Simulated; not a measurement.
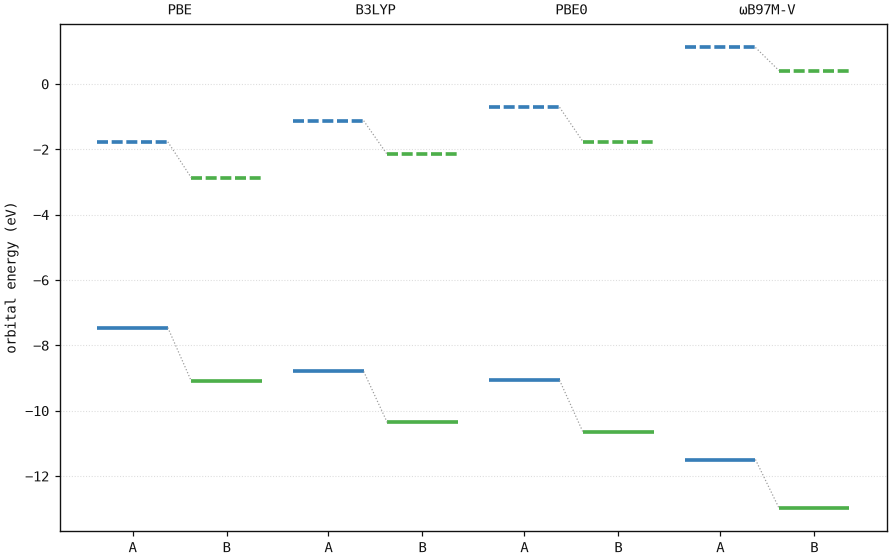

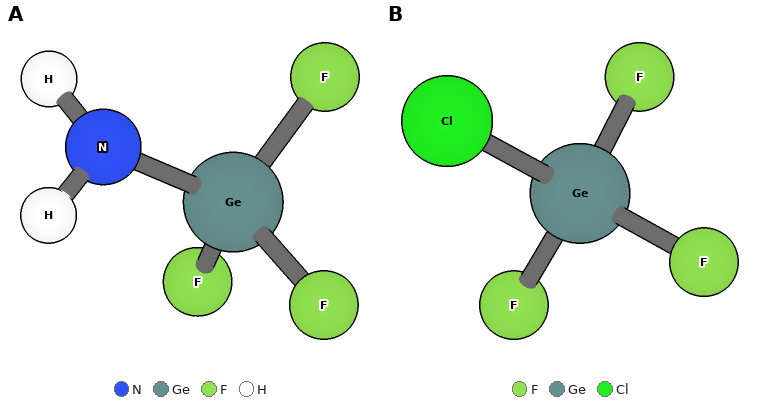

One change: A, GeNH₂F₃ (SMILES [NH2][Ge]([F])([F])[F]), becomes B, GeClF₃ (SMILES [F][Ge]([F])([F])[Cl]). NH₂ on Ge is replaced by Cl. HOMO (solid) and LUMO (dashed) computed in def2-TZVPP at PBE0-D4/def2-TZVP geometries, both minima by their frequencies, gas phase. Empty levels above zero depend strongly on the basis.

What does the change do to HOMO and LUMO?

Answer. PBE: the HOMO falls by 1.64 eV, the LUMO falls by 1.10 eV, and the separation goes from 5.68 to 6.23 eV. B3LYP: the HOMO falls by 1.56 eV, the LUMO falls by 1.03 eV, and the separation goes from 7.67 to 8.20 eV. PBE0: the HOMO falls by 1.59 eV, the LUMO falls by 1.06 eV, and the separation goes from 8.35 to 8.89 eV. ωB97M-V: the HOMO falls by 1.48 eV, the LUMO falls by 0.71 eV, and the separation goes from 12.61 to 13.39 eV.

Do the functionals agree on the effect?

Answer. They agree on the direction for both levels; the HOMO shift lies between −1.64 and −1.48 eV and the LUMO shift between −1.10 and −0.71 eV, while the separations themselves differ by up to 7.2 eV between functionals.
